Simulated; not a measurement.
# Single-point calculation, with input and output: Zr

The run: single-point calculation of Zr (P6₃/mmc, 2 atoms in the cell). Method and program: DFT, LDA, all-electron PAW with datasets made for the crystal, scalar-relativistic, no spin polarisation.

It belongs to a series of runs on one base structure; here: volume scaled by 0.6, crystal datasets. Figures and captions count atoms from 1; the log counts them from 0 in places.

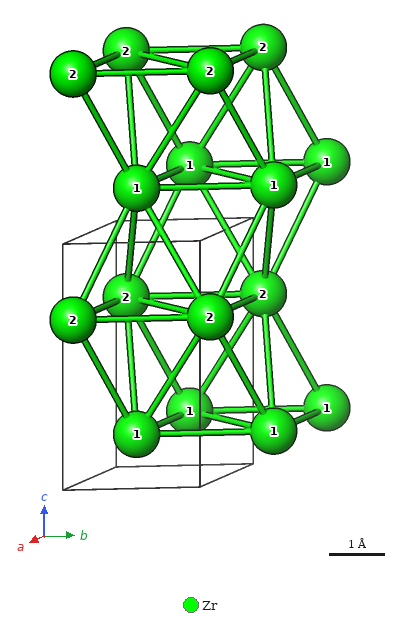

*The input geometry (ball-and-stick view of the cell of the calculation, repeated 2 × 2 × 2, seen slightly off an axis; atoms are numbered from 1 in the order of the input). An atom can appear more than once, as a periodic image.*

Near neighbours in the periodic cell (some may lie outside the picture): Zr has 12 Zr at 2.56 to 2.74 Å.

### The input
```yaml
crystal:
  lattice:
    - [2.5551421307, 0.0, 0.0]
    - [-1.2775710654, 2.2128179955, 0.0]
    - [0.0, 0.0, 4.6254195849]
  atoms:
    - { symbol: Zr, position: [0.3333333333, 0.6666666667, 0.25] }
    - { symbol: Zr, position: [0.6666666667, 0.3333333333, 0.75] }
kpoints:
  mp_grid: { grid: [14, 14, 8] }
scf:
  occupations: { method: fermi_dirac, width: 0.1 }
hamiltonian:
  xc: lda
  pseudopotentials: { kind: all_electron, datasets: crystal }
output:
  forces: true
  stress: true
  eigenvalues: true
```

Hardware: 1 thread of Arm Neoverse V1, 112 GiB of memory available, shared host.

Run as:
```bash
dft run input.yaml --threads 1 --pin off --max-ram 2048MiB --backend cpu --events-out ev --progress --plain --runs-dir out
```

### Output
```
hamiltonian.pseudopotentials.datasets: crystal makes datasets for this crystal and solves the spheres of its atoms anew in each pass: cutoff 300.0 eV, the density's 1200.0 eV; recipe 8b975cf0906f.33, for an error of 0.50 meV an atom under PBE, 1.0 meV for the cell; an energy difference from a run of another recipe may be off by several times the error for the cell, under r2SCAN by more, where some 0.1 meV an atom stays at smaller errors; Zr in spheres of 1.275 Å, 12 of its electrons in bands
band count auto-derived: 21 (N_el = 24.0; filled up to band 12; 16 by the electrons, moments and atoms)
Engine: dft, aarch64-unknown-linux-gnu
Pseudopotentials: kind: all_electron
Pseudopotential: Zr, paw, valence charge 12, recommended cutoff 300 eV (normal), crystal/all_electron/lda/scalar/gaussian/Zr, Koelling and Harmon's equation, gaussian nucleus
Functional definition: SPW92
  exchange = slater_x
  correlation = pw_c
Crystal: 2 atoms, lattice volume = 26.152 Å³
Basis set: ecut = 300 eV, 325 PW (Γ)
Bands: 21, of which v1, the nominal top of the filled ones, is band 12 counted from 1 (11 counted from 0)
Symmetry: 24 space group operations
Space group: P63/mmc (ITA 194), of the structure as read, at distance tolerance 3.0e-5 Å
k-points: 120 of 1568
Non-local potential: Zr, projectors of the file, l = 0: 2, l = 1: 2, l = 2: 2
PAW form: soft (Blöchl's): semilocal exchange-correlation on the pseudo side does not see the compensation charge
PAW one-centre angular grid: Zr, 590 points (default); XC on its mesh's 1867 points in the sphere
Initial density: superposition of atomic densities (neutral atoms: chi_scale 0, normalization atom)
Initial wavefunctions: pseudopotential atomic-orbital guess
Functional: x = slater, c = lda
iter 1 solved again at ethr=1.70e-3 eV; its pass at ethr=1.00e-1 eV (dr2=4.07e-1 eV) is discarded
SCF iter   1: F=—  HF=-195637.584513 eV  |F-HF|=—  |Δ(HF+E_count)|=         —  Δρ=4.50e-2  dr2=4.39e-1  ethr=1.70e-3  ⟨swp⟩=3.4  Hψ=13843  notcnv=0
preconditioner: auto → none  [metal: Δε(μ)=0.015 eV  Ē_g=23.679 eV  σ=0.100 eV  W_gap=0.04  n_scr=2 (ndim 8)  ℏωp=32.5 eV  f_vac=0.000  D(μ)=1.05/eV (n_scr^D=2)  sad-step TF]
SCF iter   2: F=—  HF=-195637.430021 eV  |F-HF|=—  |Δ(HF+E_count)|=   1.54e-1  Δρ=2.28e-2  dr2=1.15e-1  ethr=1.70e-3  ⟨swp⟩=2.0  Hψ=5040  notcnv=0
iter 3 solved again at ethr=9.82e-6 eV; its pass at ethr=4.81e-4 eV (dr2=2.36e-3 eV) is discarded
SCF iter   3: F=—  HF=-195637.409647 eV  |F-HF|=—  |Δ(HF+E_count)|=   2.04e-2  Δρ=3.90e-3  dr2=2.41e-3  ethr=9.82e-6  ⟨swp⟩=2.0  Hψ=12131  notcnv=0  defer=1
SCF iter   4: F=—  HF=-195637.411515 eV  |F-HF|=—  |Δ(HF+E_count)|=   1.87e-3  Δρ=1.97e-3  dr2=7.77e-4  ethr=9.82e-6  ⟨swp⟩=3.0  Hψ=5235  notcnv=0
SCF iter   5: F=—  HF=-195637.411900 eV  |F-HF|=—  |Δ(HF+E_count)|=   3.86e-4  Δρ=2.33e-4  dr2=2.72e-6  ethr=3.24e-6  ⟨swp⟩=3.0  Hψ=6201  notcnv=0
SCF iter   6: F=—  HF=-195637.411903 eV  |F-HF|=—  |Δ(HF+E_count)|=   2.14e-6  Δρ=5.76e-5  dr2=2.18e-7  ethr=1.13e-8  ⟨swp⟩=3.1  Hψ=4963  notcnv=0
SCF iter   7: F=-195637.411903 eV  HF=-195637.411903 eV  |F-HF|=1.28e-9  |Δ(HF+E_count)|=   6.42e-8  Δρ=3.30e-6  dr2=1.04e-9  ethr=9.09e-10  ⟨swp⟩=2.1  Hψ=4044  notcnv=0
SCF 1 converged in 7 iterations: F = -195637.411903 eV  dr2 = 1.04e-9
  Residual-converged pass: ⟨swp⟩=3.1  Hψ=5344  notcnv=0  max |occ|·‖R‖ = 5.2e-6 eV (tolerance 5.3e-6 eV)  dr2=9.60e-10  dr2_onsite=1.65e-9  max |Δocc| = 4.7e-10
  greatest PAW one-centre occupation: 0.993 electrons in one spin orbital (limit 2), on the Zr atom at site 1 (counted from 0), in its partial waves of l = 0
SCF converged after 7 iterations
Free energy (F): -195637.411903 eV
Harris-Foulkes:  -195637.411903 eV  (|F-HF|=1.28e-9)
Internal energy: -195637.375464 eV  (E = F + TS)
E sigma→0 (E₀):  -195637.393683 eV
Entropy (-TS):   -0.036439 eV (-18.220 meV/atom)
Past the cutoff: the bands carry plane waves up to 1.75 times it, of which those up to 1.5 times it add -0.000222 eV an atom, each by itself; the spheres take 0.000126 eV an atom off the energy for waves past 1.75 times it
By the cutoff:   a pressure is off by up to 0.006 GPa (1.2 times the spheres' own share and the shells' term, over an atom's volume, and 0.004 GPa: a bound that held against runs at twice the plane waves)
Past the cutoffs: a stress includes 0.0015 GPa for waves and charges beyond them, in addition to the slope of what the spheres take
In the spheres:  the bands' charges fall short by 1.1e-6 e at most (sound up to 1e-3)
Fermi energy:    28.790475 eV
--- Per-component energies (eV) ---
  E_band       = 167.099644
  E_kinetic    = 560.834026
  E_local      = -401.665403  (includes V_loc(G=0)·N_el)
  E_nonlocal   = 46.505865
  E_hartree    = 294.380861
  E_xc         = -246.023991
  E_vxc        = -321.725106  (∫ρ·V_xc dr)
  E_paw        = -196629.050303  (= ΣΔE_a)
  E_vpaw       = -3581.115221  (= ΣTr[D̂ρ^β])
  E_ewald      = -2537.860346
  E_smearing   = -0.036439  (= −TS)
  E_closure    = 3275.503826  (closes the sum)
  Σ components = -195637.411903   (vs F -195637.411903, Δ=0.00e0)
  The terms above E_closure are by the made datasets' own strengths, without shells solved beside the bands.
--- Forces (eV/Å), atoms counted from 1 ---
  atom   1  Zr    -0.00000000     0.00000000     0.00000000
  atom   2  Zr     0.00000000    -0.00000000     0.00000000
  max |Σ_I F_I| component: 9.25e-18 eV/Å
--- Stress (GPa, compression-positive) ---
      117.941589      -0.000000       0.000000
       -0.000000     117.941589       0.000000
        0.000000       0.000000     118.325117
  P = ⅓ Tr σ = 118.0694 GPa (1180.694 kbar)
--- Band table (eV; the first three rows and the last of 120) ---
  k-point 0: bands = ["-20.0454", "-19.2025", "0.1750", "4.2491", "4.7121", "4.7121", "5.0612", "5.0612", "23.7624", "24.8819", "27.9579", "29.8613", "29.8613", "30.7773", "30.7773", "33.1424", "33.7141", "33.7141", "36.9604"]
  k-point 1: bands = ["-20.0159", "-19.2376", "0.3096", "4.0628", "4.7251", "4.7251", "5.0476", "5.0476", "24.0274", "24.9491", "27.8788", "29.8377", "29.8377", "30.6866", "30.6866", "32.7053", "33.9249", "33.9249", "36.9849"]
  k-point 2: bands = ["-19.9311", "-19.3361", "0.6988", "3.5521", "4.7623", "4.7623", "5.0091", "5.0091", "24.7210", "25.1392", "27.7230", "29.8069", "29.8069", "30.4597", "30.4597", "31.5834", "34.4925", "34.4925", "36.9543"]
  k-point 119: bands = ["-18.3738", "-18.3738", "0.8312", "0.8312", "1.6466", "1.6466", "3.6735", "3.6735", "25.5756", "25.5756", "27.1000", "27.1000", "30.1377", "30.1377", "32.2119", "32.2119", "37.1802", "37.1802", "43.3412"]
```

### Key numbers

```csv
quantity,value
outcome,converged
space group (tolerance 0.01 Å),P6₃/mmc (194)
electrons in bands (core shells apart),24
free energy,−195637.4119 eV
Fermi energy,28.790 eV
pressure,118.07 GPa
largest force (length of the vector),under 0.001 eV/Å
wall time,14 s
peak memory,0.48 GiB
```

### Notes

The cell is under a pressure of 118 GPa at this level, so it is not at its equilibrium volume.
